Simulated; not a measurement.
A series of calculations on GeH$_{6}$SO

Part 1: Relaxation

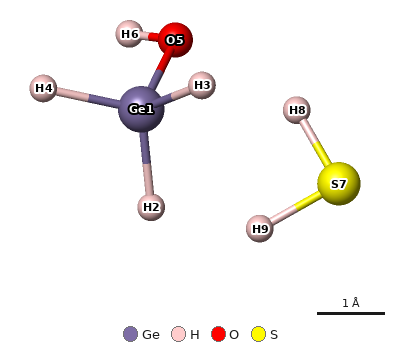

Starting structure of GeH6SO. The picture is a ball-and-stick view, seen from a free direction.

The run was meant to prepare an end point of a later path (reaction) calculation, from a guessed geometry; whether the relaxed structure still is that end point isn't judged here.

Level of theory: RKS B3LYP-D4/def2-SVP.

The input:
```yaml
crystal:
  periodic: [false, false, false]
  atoms:
    - { symbol: Ge, position_ang: [-0.064002, 0.06911, -0.002314] }
    - { symbol: H, position_ang: [0.092834, 0.028058, 1.537416] }
    - { symbol: H, position_ang: [1.289517, 0.07062, -0.715516] }
    - { symbol: H, position_ang: [-0.934854, 1.280186, -0.414982] }
    - { symbol: O, position_ang: [-0.903627, -1.434169, -0.544669] }
    - { symbol: H, position_ang: [-1.860595, -1.375143, -0.422554] }
    - { symbol: S, position_ang: [1.334413, -2.705514, 1.516652] }
    - { symbol: H, position_ang: [0.33796, -2.775221, 0.59872] }
    - { symbol: H, position_ang: [0.718754, -1.632026, 2.126048] }
basis:
  gaussian: { orbitals: def2-SVP }
hamiltonian:
  xc: b3lyp
  dispersion: d4
relax:
  f_tol: 0.03
  max_steps: 50
output:
  orbitals: {}
```

Command:
```bash
dft run input.yaml --threads 2 --pin off --max-ram 3072MiB --backend cpu --events-out ev --progress --plain --runs-dir out
```

### Predict the outcome.

The energy falls by 3.90 kcal/mol in 12 geometry steps. The largest force component goes from 0.72 to 0.02 eV/Å. The forces were under the threshold at step 9 (counted from 0), but the run went on from there. The atom that moves furthest after the best rigid fit is H9 (1.11 Å). By element the largest moves are H 1.11 Å, Ge 0.25 Å, S 0.25 Å, O 0.17 Å. Near-neighbour distances that change, for instance: Ge1–S7 3.459 → 3.883 Å, S7–H9 1.379 → 1.353 Å, Ge1–H2 1.548 → 1.543 Å. Cost: 34 s on 2 threads of Arm Neoverse V1, with other jobs on the host, peak memory 0.21 GiB.

The structure at the end:

```xyz
9

Ge   -0.1353    0.2814   -0.1226
H    -0.1057    0.5988    1.3874
H     1.2697    0.1799   -0.7238
H    -0.9943    1.3328   -0.8627
O    -0.8674   -1.3473   -0.4001
H    -1.8135   -1.3741   -0.2042
S     1.4748   -2.8953    1.4244
H     0.4138   -2.5983    0.6279
H     0.7684   -2.6519    2.5525
```

The end point in the same view:

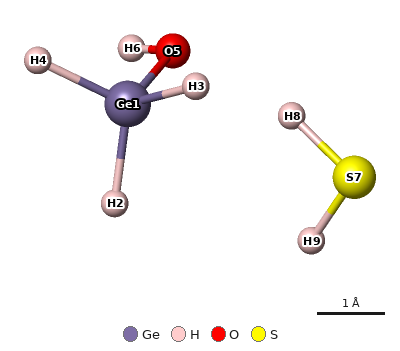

Part 2: Relaxation

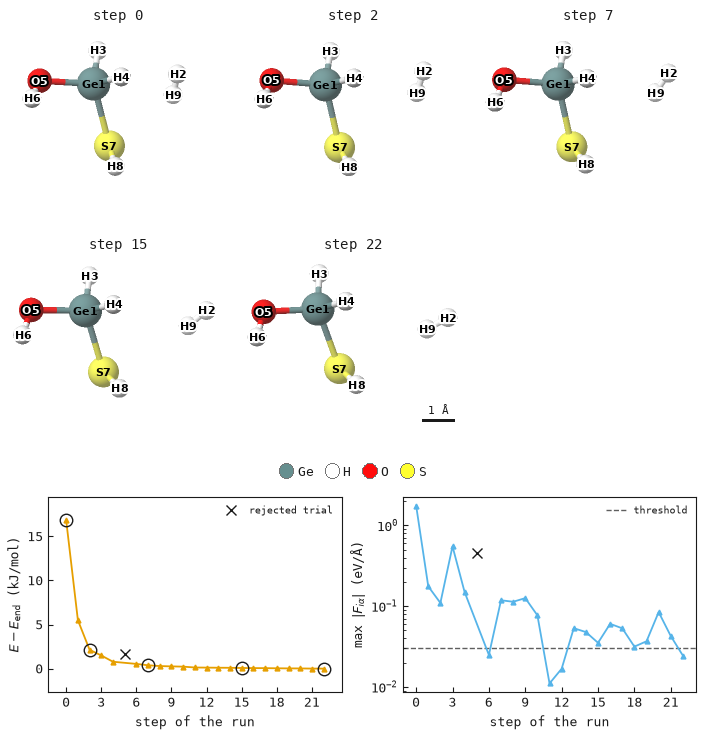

Frames of a relaxation of GeH₆SO, marked on the history of the run. A ball-and-stick model, seen from a free direction.

The run was meant to prepare an end point of a later path (reaction) calculation, from a guessed geometry; whether the relaxed structure still is that end point isn't judged here.

Theory: RKS B3LYP-D4/def2-SVP. Set-up: no spin polarisation; force threshold 0.03 eV/Å; at most 50 steps.

> What happens along the run?

The largest move after the best rigid fit is that of H2, 1.30 Å. By element the largest moves are H 1.30 Å, Ge 0.39 Å, O 0.37 Å, S 0.28 Å. Some distances before and after: H2–H9 0.719 → 0.763 Å. Bond angles that change, for instance: H4–Ge1–O5 108.8° → 110.8°. Over 21 accepted moves (22 points after the start) the energy falls by 16.8 kJ/mol. Largest force component: 1.8 eV/Å at the start, 0.024 eV/Å at the end. The line search rejected the trial step at point 5 of the run, counted from 0. The forces were under the threshold at step 6 (counted from 0), but the run went on from there. The run took 56 s on 2 threads of Arm Neoverse V1, with other jobs on the host, peak memory 0.2 GiB. From step 0 to 2: H2 moves most (0.38 Å), energy −14.7 kJ/mol. From step 2 to 7: H2 moves most (0.35 Å), energy −1.76 kJ/mol. From step 7 to 15: H2 moves most (0.38 Å), energy −0.31 kJ/mol. From step 15 to 22: H2 moves most (0.29 Å), energy −0.07 kJ/mol.

```csv
step,"E − E(0), kJ/mol","largest force component, eV/Å",note
0,0.00,1.7570,
1,-11.31,0.1755,
2,-14.67,0.1095,
3,-15.32,0.5501,
4,-16.03,0.1488,
5,-15.18,0.4565,rejected
6,-16.27,0.0248,
7,-16.43,0.1181,
8,-16.51,0.1132,
9,-16.55,0.1256,
10,-16.58,0.0768,
11,-16.68,0.0110,
12,-16.69,0.0167,
13,-16.70,0.0532,
14,-16.71,0.0477,
15,-16.74,0.0351,
16,-16.75,0.0603,
17,-16.75,0.0530,
18,-16.77,0.0315,
19,-16.78,0.0367,
20,-16.79,0.0842,
21,-16.80,0.0425,
22,-16.81,0.0243,
```

Limits of the set-up: the start holds two separate molecules, 2.6 Å apart at their closest, whose relative position is a soft coordinate.

Part 3: Path

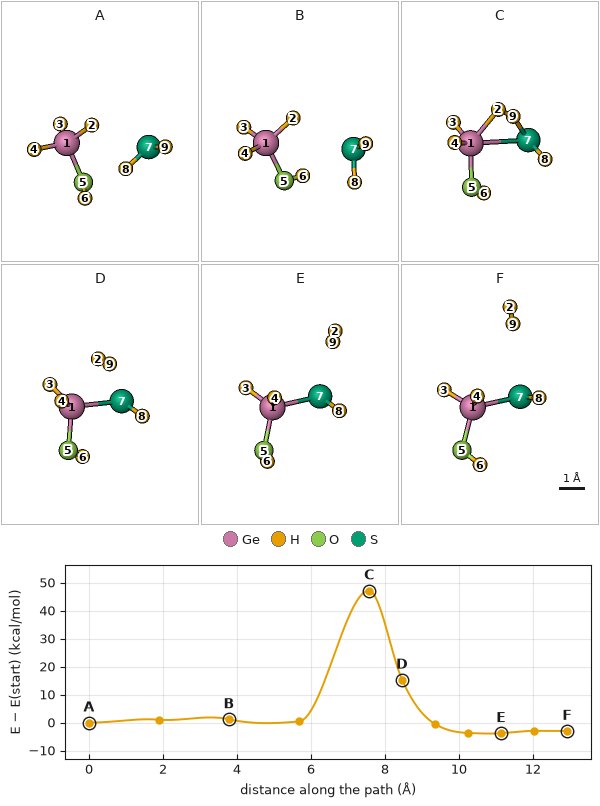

A nudged-elastic-band calculation for GeH₆SO. Images are numbered from 0 (start) to 10 (end). Frames A to F are images 0, 2, 4, 5, 8, 10. The picture is a ball-and-stick view, seen at a tilt.

Computed with RKS B3LYP-D4/def2-SVP. Settings: 9 movable images; climbing image; force threshold 0.05 eV/Å; iteration limit 60; starting path through a guess of the saddle point.

> Read off the barrier and say what moves.

The path has more than one stage, and so few images may leave a stage unresolved. Breaking: Ge1–H2 (1.54 → 1.88 at the top → 4.32 Å), S7–H9 (1.35 → 1.74 at the top → 3.07 Å). Forming: Ge1–S7 (3.88 → 2.72 at the top → 2.25 Å), H2–H9 (3.56 → 0.97 at the top → 0.76 Å). The energy climbs by 47.2 kcal/mol to image 4 and then falls by 50.2 kcal/mol, so the end point sits at −3.0 kcal/mol. Image 8 lies below both ends, at −3.8 kcal/mol, which points to an intermediate minimum that so few images don't resolve. The band converged in 35 iterations. The largest component of the band force went from 7.6 to 0.046 eV/Å. The climbing image converged on the top of the path. Its vibrational analysis gives one imaginary mode (1205i cm⁻¹), as a transition state must have.

Cost: 12 min on 2 threads of Arm Neoverse V1, with other jobs on the host, peak memory 0.21 GiB.
